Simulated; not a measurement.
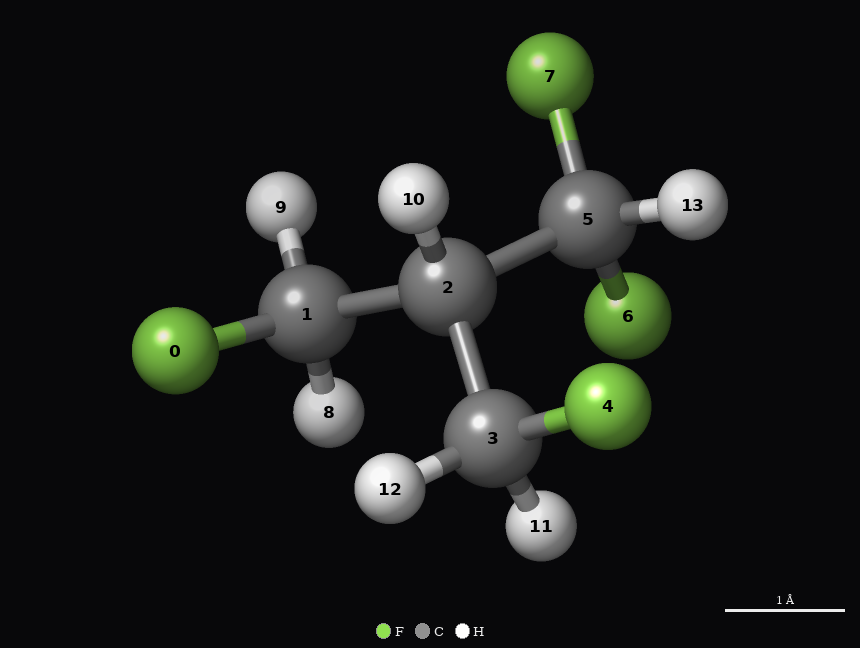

The picture shows the input geometry. Atoms are numbered from 0, in the order of the input.

Input:

```yaml
crystal:
  periodic: [false, false, false]
  atoms:
    - {symbol: F, position_ang: [0.662761, -1.856347, -1.407327]}
    - {symbol: C, position_ang: [-0.354883, -1.052576, -0.927599]}
    - {symbol: C, position_ang: [0.160721, -0.249174, 0.252010]}
    - {symbol: C, position_ang: [1.235178, 0.726570, -0.180979]}
    - {symbol: F, position_ang: [1.796702, 1.327342, 0.931387]}
    - {symbol: C, position_ang: [-0.966498, 0.468748, 0.961112]}
    - {symbol: F, position_ang: [-1.647201, 1.261518, 0.087011]}
    - {symbol: F, position_ang: [-1.855393, -0.428504, 1.460154]}
    - {symbol: H, position_ang: [-0.683500, -0.403443, -1.743598]}
    - {symbol: H, position_ang: [-1.183895, -1.695268, -0.626004]}
    - {symbol: H, position_ang: [0.596724, -0.944563, 0.976968]}
    - {symbol: H, position_ang: [0.818568, 1.514896, -0.815172]}
    - {symbol: H, position_ang: [2.025455, 0.204031, -0.722996]}
    - {symbol: H, position_ang: [-0.617638, 1.097671, 1.783734]}
basis:
  gaussian: {orbitals: def2-SVP}
hamiltonian: {xc: {name: r2SCAN}, dispersion: rvv10}
md: {timestep: 2 fs, n_steps: 20, ensemble: nvt_nose_hoover, temperature: 300, initial_velocities: maxwell_boltzmann, seed: 261}
```

It was started with:

```sh
dft run in.yaml --threads 2 --pin off --events-out ev --progress --plain --max-ram 32768MiB --backend cpu
```

What the program printed (its end):

```
mean field -15091.53468048 eV, -554.6036700980 hartree, gradient 2.8e-5 eV, S^2 0.000000; 1 other end points of the search recorded, 0 dependent functions left out
the calculation of the forces begins
reference -15091.53468897 eV, -554.6036704099 hartree; 33, 33 occupied and 109, 109 virtual orbitals, 1572 factors
md step    20: t =    40.00 fs  T =   183.7 K  F+E_penalty+E_count = -15091.53468048 eV  E_kin = 0.284934 eV  conserved = -15091.26676452 eV  (30 SCF iters)
Total energy: -15091.53468897 eV, -554.6036704099 hartree
Atom 0 at     0.657746    -1.765466    -1.501330 Å, force    -0.438815     0.400837     0.548284 eV/Å
Atom 1 at    -0.388608    -1.158331    -0.777438 Å, force    -0.517322    -0.938604    -1.099444 eV/Å
Atom 2 at     0.176287    -0.248351     0.287409 Å, force    -0.740221     0.344591     1.314591 eV/Å
Atom 3 at     1.288257     0.652257    -0.165878 Å, force     0.546572    -0.243604    -0.379877 eV/Å
Atom 4 at     1.768151     1.370121     0.905415 Å, force    -0.069709     0.218125     0.414515 eV/Å
Atom 5 at    -0.963725     0.510834     0.996033 Å, force    -0.194116    -1.240686    -0.691710 eV/Å
Atom 6 at    -1.613170     1.265925     0.091076 Å, force    -0.082952     0.820148    -0.351891 eV/Å
Atom 7 at    -1.877686    -0.435200     1.384754 Å, force     0.003107    -0.014783     0.450511 eV/Å
Atom 8 at    -1.060063    -0.668527    -1.523420 Å, force     0.504345     0.318825     0.322516 eV/Å
Atom 9 at    -1.034381    -1.968088    -0.356126 Å, force     0.550691     0.345142     0.137693 eV/Å
Atom 10 at     0.608832    -0.879251     1.088424 Å, force     0.059549    -0.052411    -0.096633 eV/Å
Atom 11 at     1.025395     1.381160    -0.961392 Å, force    -0.085593    -0.384528     0.021239 eV/Å
Atom 12 at     2.078701    -0.052176    -0.471884 Å, force     0.190449     0.387562    -0.517640 eV/Å
Atom 13 at    -0.700499     1.118508     1.875953 Å, force     0.274015     0.039388    -0.072154 eV/Å
Dipole moment:    -0.001847    -0.000626     0.043961 e Å
```

The calculation finished and met its thresholds.

Timing: the run behind this (14 atoms in its input) took 2.3 min (wall time) on 2 threads of AMD EPYC 7R13. The host was shared with other jobs. The program was a development build.
